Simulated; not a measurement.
# PbS: electron bands

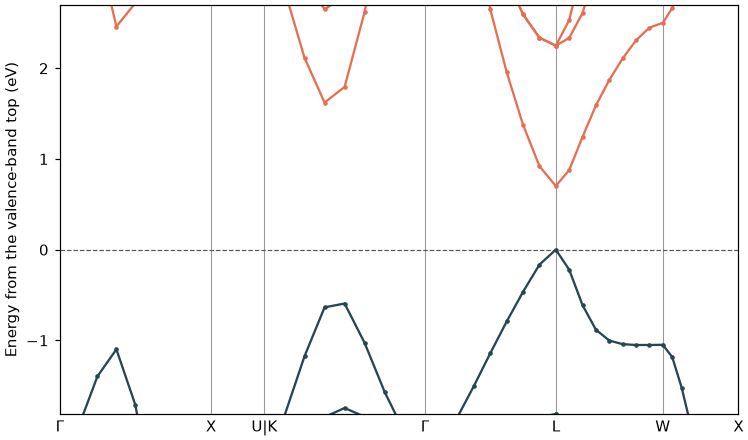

PbS in the cubic space group Fm3̄m, a = 5.975 Å. The bands below were computed with r²SCAN (a plane-wave cutoff of 500 eV and 8 × 8 × 8 k-points). Dots are the computed points. Zero is the top of the valence band.

Both band edges lie at L on this path. The smallest gap on the path, 0.70 eV, is a vertical one to within 0.01 eV. Spin–orbit coupling is left out; with Pb in the crystal it would split and shift some of these bands, gaps included.

The run (SCF, dense-mesh levels and bands, from a saved state, r2SCAN, PbS, 2 atoms, k-mesh 8×8×8, cutoff 500 eV, dense mesh 12×12×12) took 11 s on 4 threads of Intel Xeon at 2.50GHz (Skylake/Cascade Lake), shared host. The earlier runs whose files it reads are not counted.
